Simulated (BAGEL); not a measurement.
**One shape, several levels: triplet SiH2Cl2**

Aim: a comparison of 3 runs (UHF/3-21G, ROHF/6-31G*, UHF/6-31G*) of triplet SiH2Cl2. 

The results are computed with BAGEL 1.2.2.

15 further runs of the same task are left out: 2 that didn't finish, 13 set aside as unsound or not needed.

### Step 1. Starting point

SiH2Cl2 has 5 atoms, charge 0, and is taken as a triplet. SMILES of the parent species: `Cl[SiH2]Cl`. Geometry: relaxed at PBE0-D4/def2-TZVP. That shape belongs to the parent species and isn't relaxed for this state.

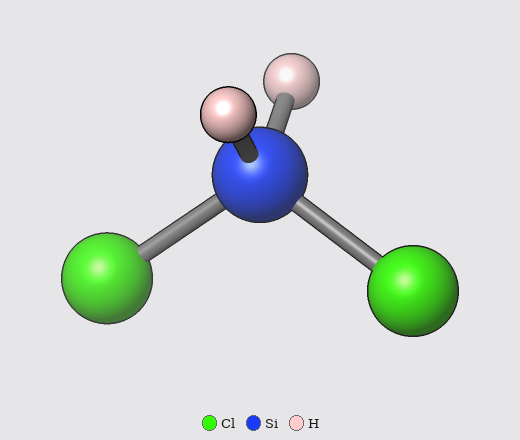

Viewed from a chosen angle; chlorine green, silicon blue, hydrogen pink.

### Step 2. The energy at UHF/3-21G (density fitting with qzvpp-jkfit) (run 1)

File input.json:

```json
{ "bagel": [

{
  "title": "molecule",
  "basis": "3-21g",
  "df_basis": "qzvpp-jkfit",
  "angstrom": true,
  "geometry": [
    { "atom": "Cl", "xyz": [      -1.036100,      -0.393400,       1.609300 ] },
    { "atom": "Si", "xyz": [       0.136800,      -0.071700,      -0.028900 ] },
    { "atom": "Cl", "xyz": [      -0.799200,       1.196800,      -1.324000 ] },
    { "atom": "H", "xyz": [       0.352000,      -1.362200,      -0.711200 ] },
    { "atom": "H", "xyz": [       1.396500,       0.556600,       0.413400 ] }
  ]
},

{
  "title": "uhf",
  "nopen": 2
},

{
  "title": "print",
  "file": "orbitals.molden",
  "orbitals": true
}

]}
```

The run is started by

```console
$ BAGEL_NUM_THREADS=1 BAGEL input.json > input.out
```

Standard output:

```text
* using 1 threads per process

  ===============================================================
  ===============================================================

  *** Geometry ***

  { "atom" : "Cl", "xyz" : [     -1.957945,     -0.743418,      3.041136 ] },
  { "atom" : "Si", "xyz" : [      0.258515,     -0.135493,     -0.054613 ] },
  { "atom" : "Cl", "xyz" : [     -1.510269,      2.261624,     -2.501997 ] },
  { "atom" : "H", "xyz" : [      0.665184,     -2.574185,     -1.343973 ] },
  { "atom" : "H", "xyz" : [      2.639003,      1.051822,      0.781213 ] },

  Number of auxiliary basis functions:      420

  Since a DF basis is specified, we compute 2- and 3-index integrals:
    o Being stored without compression. Storage requirement is 0.006 GB

  Number of basis functions:       43
  Number of electrons      :       50

    * METHOD: MOLECULE                             0.11

  *** Open-shell HF ***

  === Nuclear Repulsion ===
   191.9634209879

      * DIIS with orbital gradients will be used.

  === UHF iteration (3-21g) ===
      0      -1202.81077689          0.02360847           0.05
      1      -1202.87944570          0.01103340           0.05
      2      -1202.89255377          0.00457324           0.05
[... 88 lines of this table left out ...]
     91      -1202.89909204          0.00000001           0.05
    * SCF iteration converged.

    * S^2 (UHF) is 2.0160

    * Permanent dipole moment:
           (   -0.923378,     0.414162,     0.151130) a.u.

    * METHOD: UHF                                  4.61

    * METHOD: PRINT                                0.01

  ===============================================================
```

It took 5.1 s on 1 thread of Arm Neoverse V1, shared host.

### Step 3. A single-point energy at ROHF/6-31G(d) (density fitting with qzvpp-jkfit, spherical functions) (run 2)

File hf.json:

```json
{ "bagel" : [

{
  "title" : "molecule",
  "basis" : "6-31gs.json",
  "df_basis" : "qzvpp-jkfit",
  "angstrom" : true,
  "geometry" : [
    { "atom" : "Cl", "xyz" : [      -1.036100,      -0.393400,       1.609300 ] },
    { "atom" : "Si", "xyz" : [       0.136800,      -0.071700,      -0.028900 ] },
    { "atom" : "Cl", "xyz" : [      -0.799200,       1.196800,      -1.324000 ] },
    { "atom" : "H", "xyz" : [       0.352000,      -1.362200,      -0.711200 ] },
    { "atom" : "H", "xyz" : [       1.396500,       0.556600,       0.413400 ] }
  ]
},

{
  "title" : "rohf",
  "nopen" : 2
},

{
  "title" : "print",
  "file" : "orbitals.molden",
  "orbitals" : true
}

]}
```

The basis set 6-31G* is read from a file made from the Basis Set Exchange's data (not shown).

The run is started by

```console
$ BAGEL_NUM_THREADS=1 BAGEL hf.json > hf.out
```

Standard output:

```text
* using 1 threads per process

  ===============================================================
  ===============================================================

  *** Geometry ***

  { "atom" : "Cl", "xyz" : [     -1.957945,     -0.743418,      3.041136 ] },
  { "atom" : "Si", "xyz" : [      0.258515,     -0.135493,     -0.054613 ] },
  { "atom" : "Cl", "xyz" : [     -1.510269,      2.261624,     -2.501997 ] },
  { "atom" : "H", "xyz" : [      0.665184,     -2.574185,     -1.343973 ] },
  { "atom" : "H", "xyz" : [      2.639003,      1.051822,      0.781213 ] },

  Number of auxiliary basis functions:      420

  Since a DF basis is specified, we compute 2- and 3-index integrals:
    o Being stored without compression. Storage requirement is 0.011 GB

  Number of basis functions:       58
  Number of electrons      :       50

    * METHOD: MOLECULE                             0.15

  *** Open-shell HF ***

  === Nuclear Repulsion ===
   191.9634209879

      * DIIS with orbital gradients will be used.

  === ROHF iteration (6-31gs.json) ===
      0      -1208.71379437          0.02196702           0.07
      1      -1208.77555097          0.01191583           0.07
      2      -1208.79142384          0.00597510           0.07
[... 65 lines of this table left out ...]
     68      -1208.80133661          0.00000001           0.07
    * SCF iteration converged.

    * S^2 (ROHF) is 2.0000

    * Permanent dipole moment:
           (   -0.412201,     0.184707,     0.067867) a.u.

    * METHOD: ROHF                                 4.89

    * METHOD: PRINT                                0.01

  ===============================================================
```

Run time: 5.4 s. Hardware: 1 thread of Arm Neoverse V1, shared host.

### Step 4. A single-point energy at UHF/6-31G(d) (density fitting with qzvpp-jkfit, spherical functions) (run 3)

File job.json:

```json
{ "bagel": [

{
  "title": "molecule",
  "basis": "6-31gs.json",
  "df_basis": "qzvpp-jkfit",
  "angstrom": true,
  "geometry": [
    { "atom": "Cl", "xyz": [      -1.036100,      -0.393400,       1.609300 ] },
    { "atom": "Si", "xyz": [       0.136800,      -0.071700,      -0.028900 ] },
    { "atom": "Cl", "xyz": [      -0.799200,       1.196800,      -1.324000 ] },
    { "atom": "H", "xyz": [       0.352000,      -1.362200,      -0.711200 ] },
    { "atom": "H", "xyz": [       1.396500,       0.556600,       0.413400 ] }
  ]
},

{
  "title": "uhf",
  "nopen": 2
},

{
  "title": "print",
  "file": "orbitals.molden",
  "orbitals": true
}

]}
```

The basis set 6-31G* is read from a file made from the Basis Set Exchange's data (not shown).

The run is started by

```console
$ BAGEL_NUM_THREADS=1 BAGEL job.json > job.out
```

Standard output:

```text
* using 1 threads per process

  ===============================================================
  ===============================================================

  *** Geometry ***

  { "atom" : "Cl", "xyz" : [     -1.957945,     -0.743418,      3.041136 ] },
  { "atom" : "Si", "xyz" : [      0.258515,     -0.135493,     -0.054613 ] },
  { "atom" : "Cl", "xyz" : [     -1.510269,      2.261624,     -2.501997 ] },
  { "atom" : "H", "xyz" : [      0.665184,     -2.574185,     -1.343973 ] },
  { "atom" : "H", "xyz" : [      2.639003,      1.051822,      0.781213 ] },

  Number of auxiliary basis functions:      420

  Since a DF basis is specified, we compute 2- and 3-index integrals:
    o Being stored without compression. Storage requirement is 0.011 GB

  Number of basis functions:       58
  Number of electrons      :       50

    * METHOD: MOLECULE                             0.15

  *** Open-shell HF ***

  === Nuclear Repulsion ===
   191.9634209879

      * DIIS with orbital gradients will be used.

  === UHF iteration (6-31gs.json) ===
      0      -1208.71379437          0.02196702           0.07
      1      -1208.78245893          0.01170706           0.07
      2      -1208.79909170          0.00568355           0.07
[... 46 lines of this table left out ...]
     49      -1208.80715535          0.00000001           0.07
    * SCF iteration converged.

    * S^2 (UHF) is 2.0187

    * Permanent dipole moment:
           (   -0.461906,     0.207024,     0.075987) a.u.

    * METHOD: UHF                                  3.50

    * METHOD: PRINT                                0.01

  ===============================================================
```

Run time: 3.9 s. Hardware: 1 thread of Arm Neoverse V1, shared host.

### Step 5. The series

```csv
run,level,energy (Eh),dipole moment (D),⟨S²⟩,wall time
1,UHF/3-21G (density fitting with qzvpp-jkfit),-1202.899092,2.60,2.016,5.1 s
2,"ROHF/6-31G* (density fitting with qzvpp-jkfit, spherical functions)",-1208.801337,1.16,2.000,5.4 s
3,"UHF/6-31G* (density fitting with qzvpp-jkfit, spherical functions)",-1208.807155,1.30,2.019,3.9 s
```

### Step 6. What came out

| quantity | value |
| --- | --- |
| run 3: total energy | -1208.80716 Eh |
| run 3: dipole moment | 1.30 D |
| run 3: ⟨S²⟩ | 2.019 |

The dipole moment (its size) runs from 1.16 D (ROHF/6-31G*) to 2.60 D (UHF/3-21G). The two ends differ in method and basis. All runs together took 14 s, the longest 5.4 s.
